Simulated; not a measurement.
## Antifluorite-type Li2O, size series (96 atoms) in motion

Wanted: a short trajectory of antifluorite-type Li2O, size series (96 atoms) with its pair distributions.

Method: Kohn-Sham DFT, PBE, PAW (set soft_2), plane waves.

## 1. Set-up

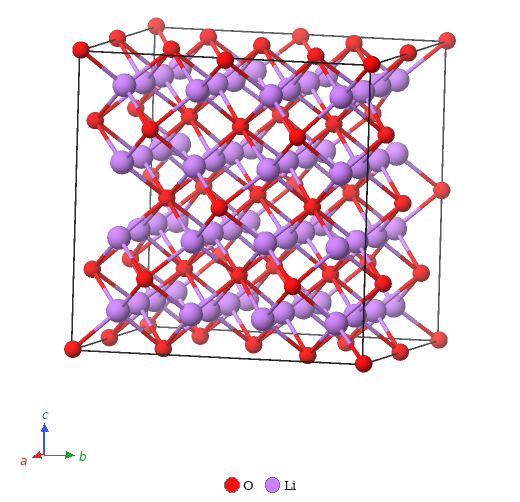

The cell as given, slightly off an axis (oxygen red, lithium purple). Some periodic images of atoms are drawn too.

The cell holds 96 atoms: 32 O and 64 Li. Its edges and angles: a = 9.220 Å, b = 9.220 Å, c = 9.220 Å, α = 90.0°, β = 90.0°, γ = 90.0°. It derives from Li2O (fluorite-type), repeated 2×2×2. Antifluorite-type Li2O (a = 4.61 Å), 2 x 2 x 2 conventional cells; every coordinate displaced by a Gaussian of 0.03 Å.

Before any run, some limits are plain. The Brillouin zone is sampled at Γ only, in a cell whose shortest periodic width is 9 Å.

## 2. Dynamics at 600 K

A Nosé–Hoover thermostat steers the temperature while disturbing the dynamics little. The time step is 1.0 fs.

input.yaml reads:

```yaml
crystal:
  lattice:
    - [9.22, 0.0, 0.0]
    - [0.0, 9.22, 0.0]
    - [0.0, 0.0, 9.22]
  atoms:
    - { symbol: O, position: [0.99673, 0.00358, 0.00283] }
    - { symbol: Li, position: [0.12332, 0.12752, 0.13041] }
    - { symbol: Li, position: [0.37912, 0.37608, 0.37422] }
    - { symbol: O, position: [0.00208, 0.24535, 0.24943] }
    - { symbol: Li, position: [0.12365, 0.37147, 0.37718] }
    - { symbol: Li, position: [0.37206, 0.11852, 0.12259] }
    - { symbol: O, position: [0.2525, 0.00186, 0.2461] }
    - { symbol: Li, position: [0.36604, 0.11473, 0.37722] }
    - { symbol: Li, position: [0.12033, 0.37229, 0.1179] }
    - { symbol: O, position: [0.25366, 0.24914, 0.99943] }
    - { symbol: Li, position: [0.37702, 0.37543, 0.1227] }
    - { symbol: Li, position: [0.12518, 0.125, 0.36779] }
    - { symbol: O, position: [0.0073, 0.0015, 0.50371] }
    - { symbol: Li, position: [0.12851, 0.12671, 0.62414] }
    - { symbol: Li, position: [0.37749, 0.37256, 0.87084] }
    - { symbol: O, position: [0.99256, 0.24749, 0.74806] }
    - { symbol: Li, position: [0.12388, 0.37879, 0.88127] }
    - { symbol: Li, position: [0.37968, 0.1286, 0.62845] }
    - { symbol: O, position: [0.24875, 0.00525, 0.7488] }
    - { symbol: Li, position: [0.36826, 0.12395, 0.87296] }
    - { symbol: Li, position: [0.12908, 0.37479, 0.62567] }
    - { symbol: O, position: [0.25201, 0.24672, 0.50058] }
    - { symbol: Li, position: [0.37357, 0.37215, 0.62689] }
    - { symbol: Li, position: [0.12745, 0.12289, 0.87986] }
    - { symbol: O, position: [0.00192, 0.50141, 0.99323] }
    - { symbol: Li, position: [0.12571, 0.62366, 0.11906] }
    - { symbol: Li, position: [0.37537, 0.87322, 0.37307] }
    - { symbol: O, position: [0.99992, 0.75289, 0.24892] }
    - { symbol: Li, position: [0.12344, 0.87489, 0.37916] }
    - { symbol: Li, position: [0.37416, 0.63133, 0.12352] }
    - { symbol: O, position: [0.25534, 0.49752, 0.24646] }
    - { symbol: Li, position: [0.36911, 0.6229, 0.37395] }
    - { symbol: Li, position: [0.12226, 0.87672, 0.12123] }
    - { symbol: O, position: [0.25069, 0.74911, 0.00141] }
    - { symbol: Li, position: [0.37945, 0.87856, 0.12396] }
    - { symbol: Li, position: [0.12657, 0.62106, 0.38102] }
    - { symbol: O, position: [0.99865, 0.49366, 0.49829] }
    - { symbol: Li, position: [0.1304, 0.62634, 0.6262] }
    - { symbol: Li, position: [0.37049, 0.87104, 0.87664] }
    - { symbol: O, position: [0.99645, 0.75517, 0.74733] }
    - { symbol: Li, position: [0.13059, 0.87144, 0.87565] }
    - { symbol: Li, position: [0.37397, 0.62666, 0.62641] }
    - { symbol: O, position: [0.24998, 0.50282, 0.75144] }
    - { symbol: Li, position: [0.37339, 0.62726, 0.87332] }
    - { symbol: Li, position: [0.12226, 0.87296, 0.6284] }
    - { symbol: O, position: [0.25092, 0.75247, 0.50237] }
    - { symbol: Li, position: [0.3765, 0.87523, 0.62783] }
    - { symbol: Li, position: [0.12899, 0.62599, 0.87919] }
    - { symbol: O, position: [0.50263, 0.00115, 0.0023] }
    - { symbol: Li, position: [0.62204, 0.12761, 0.13222] }
    - { symbol: Li, position: [0.87312, 0.37242, 0.37057] }
    - { symbol: O, position: [0.49827, 0.25108, 0.24524] }
    - { symbol: Li, position: [0.61801, 0.37311, 0.37873] }
    - { symbol: Li, position: [0.87645, 0.12406, 0.12756] }
    - { symbol: O, position: [0.75848, 0.00187, 0.25127] }
    - { symbol: Li, position: [0.87236, 0.12, 0.37139] }
    - { symbol: Li, position: [0.62282, 0.37025, 0.12115] }
    - { symbol: O, position: [0.75206, 0.25125, 0.99791] }
    - { symbol: Li, position: [0.87175, 0.37391, 0.12722] }
    - { symbol: Li, position: [0.62674, 0.12378, 0.37767] }
    - { symbol: O, position: [0.50033, 0.99566, 0.49875] }
    - { symbol: Li, position: [0.62423, 0.12533, 0.6219] }
    - { symbol: Li, position: [0.87532, 0.37611, 0.87465] }
    - { symbol: O, position: [0.49317, 0.2529, 0.75257] }
    - { symbol: Li, position: [0.62675, 0.37704, 0.87816] }
    - { symbol: Li, position: [0.87675, 0.12459, 0.62351] }
    - { symbol: O, position: [0.75145, 0.99642, 0.74717] }
    - { symbol: Li, position: [0.87896, 0.12577, 0.8814] }
    - { symbol: Li, position: [0.62602, 0.37457, 0.62342] }
    - { symbol: O, position: [0.75585, 0.25014, 0.50112] }
    - { symbol: Li, position: [0.87475, 0.37184, 0.62155] }
    - { symbol: Li, position: [0.62206, 0.12583, 0.87035] }
    - { symbol: O, position: [0.49618, 0.49562, 0.00179] }
    - { symbol: Li, position: [0.62596, 0.62679, 0.12571] }
    - { symbol: Li, position: [0.87472, 0.87141, 0.37294] }
    - { symbol: O, position: [0.49472, 0.75241, 0.24963] }
    - { symbol: Li, position: [0.62539, 0.87302, 0.37484] }
    - { symbol: Li, position: [0.87805, 0.62229, 0.12354] }
    [... 12 atom lines left out ...]
    - { symbol: O, position: [0.74778, 0.49458, 0.75106] }
    - { symbol: Li, position: [0.87251, 0.629, 0.87] }
    - { symbol: Li, position: [0.62723, 0.87151, 0.62429] }
    - { symbol: O, position: [0.74986, 0.74928, 0.49522] }
    - { symbol: Li, position: [0.87587, 0.8762, 0.62252] }
    - { symbol: Li, position: [0.6256, 0.62661, 0.87265] }
kpoints:
  mp_grid: { grid: [1, 1, 1] }
hamiltonian:
  xc: pbe
scf:
  occupations: { method: fixed }
output:
  forces: true
md:
  timestep: 1.0
  n_steps: 400
  ensemble: nvt_nose_hoover
  temperature: 600
  initial_velocities: maxwell_boltzmann
  seed: 1655
```

Run with:

```console
$ dft run input.yaml --threads 4 --pin off --max-ram 8192MiB --backend cpu --events-out ev --progress --plain --runs-dir out
```

Numbers of over 12 decimals in the logs are rounded to 6 here.

Output:

```text
Warning: md: disabling space-group detection — thermal motion breaks the input geometry's symmetry, so no spatial operation reduces the k-mesh or symmetrises the density; time reversal is kept, so that k and −k are solved as one point where they differ and the mesh holds both, and exact exchange and, on two spinor components, a DFT+U term hold to it where the run has them: [...]
Engine: dft, aarch64-unknown-linux-gnu
Pseudopotentials: kind: paw
Pseudopotential: O, paw, valence charge 6, recommended cutoff 420 eV (normal), O.paw
Pseudopotential: Li, paw, valence charge 3, recommended cutoff 420 eV (normal), Li.paw
Functional definition: PBE
  parameter kappa = 0.804
  parameter beta = 0.066725
  exchange = pbe_x(kappa = kappa, mu = beta*pi^2/3)
  correlation = pbe_c(beta = beta)
Crystal: 96 atoms, lattice volume = 783.777 Å³
Basis set: ecut = 420 eV, 15419 PW (Γ), exchange–correlation on 128×128×128 points (8 copies of the dense FFT grid, shifted against one another)
Bands: 288, of which v1, the nominal top of the filled ones, is band 192 counted from 1 (191 counted from 0)
Symmetry: 1 space group operations
k-points: 1
Non-local potential: O, projectors of the file, l = 0: 2, l = 1: 2, l = 2: 1
Non-local potential: Li, projectors of the file, l = 0: 3, l = 1: 2, l = 2: 1
PAW form: soft (Blöchl's): semilocal exchange-correlation on the pseudo side does not see the compensation charge
PAW one-centre angular grid: O, 110 points (default); XC on 64 Gauss nodes
PAW one-centre angular grid: Li, 110 points (default); XC on 64 Gauss nodes
Initial density: superposition of atomic densities (neutral atoms: chi_scale 0, normalization atom), corrected by the library's trained network
Initial wavefunctions: pseudopotential atomic-orbital guess
Functional: x = pbe(κ = 0.804, μ = 0.219515), c = pbe(β = 0.066725)
SCF iter   1: F=—  HF=-31354.476358 eV  |F-HF|=—  |Δ(HF+E_count)|=         —  Δρ=5.97e-4  dr2=1.60e-3  ethr=1.77e-3  ⟨swp⟩=5.0  Hψ=872  notcnv=0  defer=92
preconditioner: auto → Resta (q_TF=auto, 2.422 Å⁻¹)  ε∞=2.8  [insulator: Δε(μ)=4.886 eV  Ē_g=15.936 eV  n_scr=178 (ndim 8)  ℏωp=21.2 eV  f_vac=0.000  ε∞_Penn≈2.8]
SCF iter   2: F=—  HF=-31354.457772 eV  |F-HF|=—  |Δ(HF+E_count)|=   1.86e-2  Δρ=3.36e-4  dr2=4.28e-4  ethr=4.16e-7  ⟨swp⟩=2.0  Hψ=487  notcnv=0  defer=94
SCF iter   3: F=—  HF=-31354.458816 eV  |F-HF|=—  |Δ(HF+E_count)|=   1.04e-3  Δρ=1.99e-4  dr2=2.63e-4  ethr=1.11e-7  ⟨swp⟩=2.0  Hψ=326  notcnv=0  defer=54
automatic band count: iteration 3 solves 248 bands in place of 288: the levels show a gap, and the empty bands left out lie too high to hold charge; the band table lists the bands solved (type scf.n_extra_bands for more)
SCF iter   4: F=—  HF=-31354.458836 eV  |F-HF|=—  |Δ(HF+E_count)|=   1.98e-5  Δρ=3.34e-5  dr2=8.20e-6  ethr=6.85e-8  ⟨swp⟩=2.0  Hψ=302  notcnv=0  defer=52
SCF iter   5: F=—  HF=-31354.459265 eV  |F-HF|=—  |Δ(HF+E_count)|=   4.29e-4  Δρ=1.37e-5  dr2=1.19e-6  ethr=2.13e-9  ⟨swp⟩=2.0  Hψ=388  notcnv=0  defer=52
SCF iter   6: F=—  HF=-31354.459265 eV  |F-HF|=—  |Δ(HF+E_count)|=   6.79e-7  Δρ=8.66e-6  dr2=4.96e-7  ethr=3.10e-10  ⟨swp⟩=2.0  Hψ=323  notcnv=0  defer=52
SCF iter   7: F=-31354.459265 eV  HF=-31354.459265 eV  |F-HF|=2.48e-8  |Δ(HF+E_count)|=   5.45e-8  Δρ=2.38e-6  dr2=2.25e-8  ethr=2.50e-11  ⟨swp⟩=2.0  Hψ=640  notcnv=0
SCF 1 converged in 7 iterations: F = -31354.459265 eV  dr2 = 2.25e-8
  greatest PAW one-centre occupation: 1.000 electrons in one spin orbital (limit 2), on the Li atom at site 10 (counted from 0), in its partial waves of l = 0
md step     0: t =     0.00 fs  T =   600.0 K  F+E_penalty+E_count = -31354.45926546 eV  E_kin = 7.367820 eV  conserved = -31347.09144552 eV  (7 SCF iters)
[... from here on, the SCF cycles and remarks between the steps are left out ...]
md step     1: t =     1.00 fs  T =   598.9 K  F+E_penalty+E_count = -31354.44591552 eV  E_kin = 7.354416 eV  conserved = -31347.09150026 eV  (7 SCF iters)
md step     2: t =     2.00 fs  T =   590.0 K  F+E_penalty+E_count = -31354.33604140 eV  E_kin = 7.244715 eV  conserved = -31347.09133198 eV  (7 SCF iters)
md step     3: t =     3.00 fs  T =   573.4 K  F+E_penalty+E_count = -31354.13254878 eV  E_kin = 7.041643 eV  conserved = -31347.09094229 eV  (7 SCF iters)
md step     4: t =     4.00 fs  T =   549.8 K  F+E_penalty+E_count = -31353.84197116 eV  E_kin = 6.751768 eV  conserved = -31347.09033291 eV  (7 SCF iters)
md step     5: t =     5.00 fs  T =   520.0 K  F+E_penalty+E_count = -31353.47441154 eV  E_kin = 6.385222 eV  conserved = -31347.08951885 eV  (4 SCF iters)
md step     6: t =     6.00 fs  T =   485.0 K  F+E_penalty+E_count = -31353.04333320 eV  E_kin = 5.955490 eV  conserved = -31347.08852506 eV  (3 SCF iters)
md step     7: t =     7.00 fs  T =   446.2 K  F+E_penalty+E_count = -31352.56516439 eV  E_kin = 5.479014 eV  conserved = -31347.08737879 eV  (3 SCF iters)
md step     8: t =     8.00 fs  T =   405.1 K  F+E_penalty+E_count = -31352.05868697 eV  E_kin = 4.974556 eV  conserved = -31347.08612594 eV  (3 SCF iters)
md step     9: t =     9.00 fs  T =   363.4 K  F+E_penalty+E_count = -31351.54420027 eV  E_kin = 4.462357 eV  conserved = -31347.08483707 eV  (3 SCF iters)
md step    10: t =    10.00 fs  T =   322.7 K  F+E_penalty+E_count = -31351.04247504 eV  E_kin = 3.963105 eV  conserved = -31347.08358731 eV  (7 SCF iters)
md step    11: t =    11.00 fs  T =   284.8 K  F+E_penalty+E_count = -31350.57355128 eV  E_kin = 3.496738 eV  conserved = -31347.08245797 eV  (4 SCF iters)
md step    12: t =    12.00 fs  T =   250.9 K  F+E_penalty+E_count = -31350.15548495 eV  E_kin = 3.081203 eV  conserved = -31347.08153061 eV  (3 SCF iters)
md step    13: t =    13.00 fs  T =   222.4 K  F+E_penalty+E_count = -31349.80317118 eV  E_kin = 2.731316 eV  conserved = -31347.08086166 eV  (3 SCF iters)
md step    14: t =    14.00 fs  T =   200.2 K  F+E_penalty+E_count = -31349.52738919 eV  E_kin = 2.457806 eV  conserved = -31347.08048679 eV  (3 SCF iters)
md step    15: t =    15.00 fs  T =   184.6 K  F+E_penalty+E_count = -31349.33420440 eV  E_kin = 2.266732 eV  conserved = -31347.08042062 eV  (3 SCF iters)
md step    16: t =    16.00 fs  T =   175.8 K  F+E_penalty+E_count = -31349.22479472 eV  E_kin = 2.159321 eV  conserved = -31347.08064635 eV  (3 SCF iters)
md step    17: t =    17.00 fs  T =   173.6 K  F+E_penalty+E_count = -31349.19571671 eV  E_kin = 2.132234 eV  conserved = -31347.08112029 eV  (2 SCF iters)
md step    18: t =    18.00 fs  T =   177.4 K  F+E_penalty+E_count = -31349.23955117 eV  E_kin = 2.178194 eV  conserved = -31347.08178182 eV  (3 SCF iters)
md step    19: t =    19.00 fs  T =   186.2 K  F+E_penalty+E_count = -31349.34582317 eV  E_kin = 2.286889 eV  conserved = -31347.08256377 eV  (2 SCF iters)
md step    20: t =    20.00 fs  T =   199.2 K  F+E_penalty+E_count = -31349.50205779 eV  E_kin = 2.446020 eV  conserved = -31347.08339660 eV  (7 SCF iters)
md step    21: t =    21.00 fs  T =   215.2 K  F+E_penalty+E_count = -31349.69484277 eV  E_kin = 2.642337 eV  conserved = -31347.08421917 eV  (3 SCF iters)
md step    22: t =    22.00 fs  T =   233.1 K  F+E_penalty+E_count = -31349.91079805 eV  E_kin = 2.862597 eV  conserved = -31347.08498443 eV  (3 SCF iters)
md step    23: t =    23.00 fs  T =   252.0 K  F+E_penalty+E_count = -31350.13738139 eV  E_kin = 3.094366 eV  conserved = -31347.08565362 eV  (3 SCF iters)
[...]
md step   393: t =   393.00 fs  T =   525.2 K  F+E_penalty+E_count = -31347.01082059 eV  E_kin = 6.449268 eV  conserved = -31347.07666487 eV  (4 SCF iters)
md step   394: t =   394.00 fs  T =   527.3 K  F+E_penalty+E_count = -31347.02316214 eV  E_kin = 6.475444 eV  conserved = -31347.07677365 eV  (3 SCF iters)
md step   395: t =   395.00 fs  T =   532.6 K  F+E_penalty+E_count = -31347.07341657 eV  E_kin = 6.539587 eV  conserved = -31347.07701508 eV  (3 SCF iters)
md step   396: t =   396.00 fs  T =   540.6 K  F+E_penalty+E_count = -31347.15784952 eV  E_kin = 6.638053 eV  conserved = -31347.07736557 eV  (3 SCF iters)
md step   397: t =   397.00 fs  T =   550.9 K  F+E_penalty+E_count = -31347.27093367 eV  E_kin = 6.765402 eV  conserved = -31347.07779427 eV  (3 SCF iters)
md step   398: t =   398.00 fs  T =   563.1 K  F+E_penalty+E_count = -31347.40584651 eV  E_kin = 6.914880 eV  conserved = -31347.07826564 eV  (3 SCF iters)
md step   399: t =   399.00 fs  T =   576.5 K  F+E_penalty+E_count = -31347.55505905 eV  E_kin = 7.079014 eV  conserved = -31347.07873736 eV  (3 SCF iters)
md step   400: t =   400.00 fs  T =   590.4 K  F+E_penalty+E_count = -31347.71093045 eV  E_kin = 7.250199 eV  conserved = -31347.07916894 eV  (7 SCF iters)
SCF converged after 7 iterations
Free energy (F): -31347.710930 eV
Harris-Foulkes:  -31347.710930 eV  (|F-HF|=2.99e-8)
Internal energy: -31347.710930 eV  (E = F + TS)
E sigma→0 (E₀):  -31347.710930 eV
Fermi energy:    3.156327 eV
--- Per-component energies (eV) ---
  E_band       = -5541.173393
  E_kinetic    = 7149.047599
  E_local      = -18381.831333  (includes V_loc(G=0)·N_el)
  E_nonlocal   = -573.533451
  E_hartree    = 6111.897108
  E_xc         = -3126.538236
  E_vxc        = -4001.562066  (∫ρ·V_xc dr)
  E_paw        = -6409.895840  (= ΣΔE_a)
  E_vpaw       = -1957.169898  (= ΣTr[D̂ρ^β])
  E_aug_tail   = 0.079798  (compensation charges beyond the density's cutoff)
  E_ewald      = -16116.936575
  E_smearing   = -0.000000  (= −TS)
  E_closure    = 0.000000  (closes the sum)
  Σ components = -31347.710930   (vs F -31347.710930, Δ=0.00e0)
--- Forces (eV/Å), atoms counted from 1 ---
  atom   1  O     -0.73213282    -0.81086451    -0.50010592
  atom   2  Li     0.57194317     0.03288385     0.60247799
  atom   3  Li     0.73980399    -0.74132377     0.16395380
  atom   4  O      0.25223489    -0.18130621    -0.05143965
  atom   5  Li    -0.44504350     0.52445206     1.10707568
  atom   6  Li    -0.65536416    -0.52169220     0.35613081
  atom   7  O      0.73219613     0.12002136     0.29951795
  atom   8  Li     1.15279420    -0.95095045    -0.31959780
  atom   9  Li     0.15567599     0.52287765    -1.18885038
  atom  10  O      0.40304380     0.48142077    -0.31995477
  atom  11  Li    -0.71841074    -0.93395314     1.53677652
  atom  12  Li    -1.42410700    -0.44631878    -0.22733130
  atom  13  O      0.47384286    -0.49518936     0.35761505
  atom  14  Li    -0.01409339    -0.00415539     0.46415645
[...]
atom  95  Li     0.08608159    -0.59054584     0.38059513
  atom  96  Li     0.02631532     0.27818958     0.75672676
  max |Σ_I F_I| component: 1.29e-5 eV/Å
--- MD trajectory: 400 steps, t = 0.0 → 400.0 fs ---
  final state: T = 590.4 K   F+E_penalty+E_count = -31347.71093045 eV   E_kin = 7.250199 eV
  conserved energy: peak-to-peak 1.484e-2 eV (1.545e-4 eV/atom) over 400.0 fs
```

Run time: 17 min. Hardware: 4 threads of Arm Neoverse V2, shared host; peak memory 0.93 GiB.

The program notes that it switched symmetry off.

The trajectory, sampled:

| time (fs) | T (K) | potential (meV/atom) | conserved (meV/atom) |
| --- | --- | --- | --- |
| 0.0 | 600 | 0.0 | 0.00 |
| 27.0 | 321 | 36.5 | 0.05 |
| 53.0 | 341 | 37.9 | 0.07 |
| 80.0 | 401 | 34.8 | 0.07 |
| 107.0 | 389 | 39.9 | 0.08 |
| 133.0 | 330 | 51.4 | 0.10 |
| 160.0 | 426 | 43.9 | 0.09 |
| 187.0 | 479 | 42.5 | 0.08 |
| 213.0 | 365 | 62.1 | 0.12 |
| 240.0 | 518 | 48.5 | 0.11 |
| 267.0 | 470 | 60.2 | 0.11 |
| 293.0 | 567 | 53.1 | 0.10 |
| 320.0 | 549 | 61.0 | 0.12 |
| 347.0 | 567 | 63.9 | 0.12 |
| 373.0 | 649 | 58.3 | 0.12 |
| 400.0 | 590 | 70.3 | 0.13 |

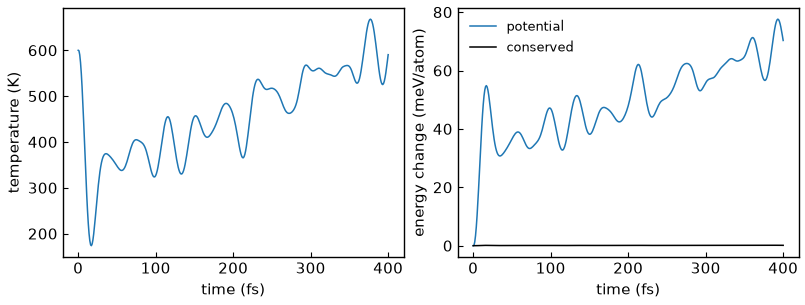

Temperature and energies against time.

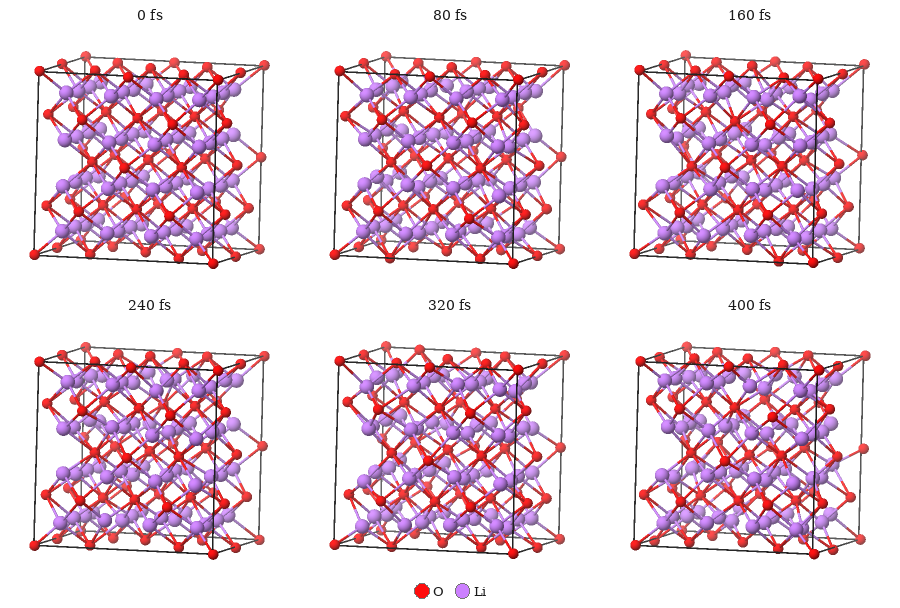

6 frames of the run.

Mean square displacement from the first frame to the last: O 0.026 Å², Li 0.053 Å².

Table of mean square displacement by time lag:

| time lag (fs) | Li (Å²) | O (Å²) |
| --- | --- | --- |
| 1.0 | 1.7e-4 | 6.9e-5 |
| 9.0 | 0.0126 | 0.00532 |
| 25.0 | 0.0661 | 0.0316 |
| 34.0 | 0.0855 | 0.0459 |
| 50.0 | 0.0840 | 0.0547 |
| 59.0 | 0.0771 | 0.0499 |
| 67.0 | 0.0752 | 0.0425 |
| 83.0 | 0.0822 | 0.0296 |
| 92.0 | 0.0854 | 0.0276 |
| 108.0 | 0.0810 | 0.0323 |
| 117.0 | 0.0740 | 0.0358 |
| 133.0 | 0.0576 | 0.0362 |
| 141.0 | 0.0500 | 0.0335 |
| 150.0 | 0.0446 | 0.0300 |
| 166.0 | 0.0491 | 0.0280 |
| 175.0 | 0.0596 | 0.0303 |
| 191.0 | 0.0792 | 0.0376 |
| 200.0 | 0.0829 | 0.0405 |

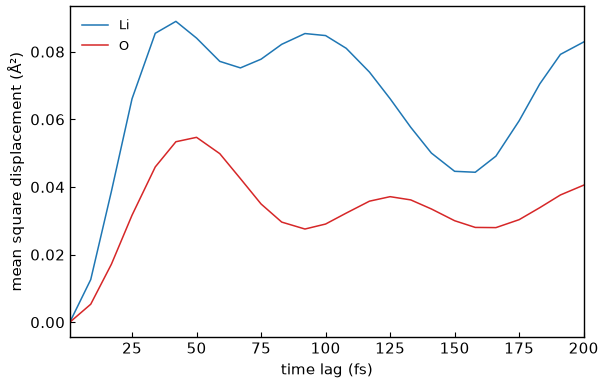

Mean square displacement against time lag.

Over the second half of 400 fs the temperature averages 527 K, rising from about 467 to 581 K (means over the first and last quarter of that half). The conserved energy stays within 0.15 meV/atom, peak to peak. From first frame to last Li has the largest mean square displacement, 0.053 Å² at the end; the farthest move is 0.45 Å. The count of bonds goes from 256 in the first frame to 255 in the last, by one set of cutoffs: 1 pairs passed out of them and 0 came within. The run spans 0.40 ps, too short for its means to be equilibrium values.

[end of part 1 of 2]

[Logs are printed without paths, hosts, clocks, repeated set-up lines and the standing remarks that a program may print on its own settings, such as how far it seeks lower states.]

[Hosts, paths, dates, database ids (printed as entryN), source tags and the programs' standing remarks are cut or masked in the printed files.]
